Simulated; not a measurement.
The polonium ion Po⁷¹⁺; electrons: [Ne] 3s2 3p1. The calculation used the in-house radial solver at this level: scalar-relativistic Kohn-Sham, BLYP, spin-unpolarised, spherical densities, point nucleus.

Wanted: the number of electrons inside radius r (solid) and the radial density 4πr²ρ (dashed).

The count levels off at 13 electrons. Half of them lie within 0.0583 bohr, 90 % within 0.165 bohr and 99 % within 0.257 bohr. The radial density has a minimum at 0.0215 bohr, where the count stands at 2.0; this parts the shells that the density resolves.

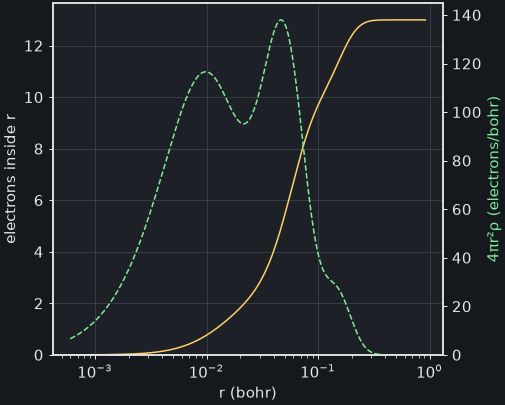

Cost: the run behind this needed 0.11 s of wall time on one thread (processor not recorded).
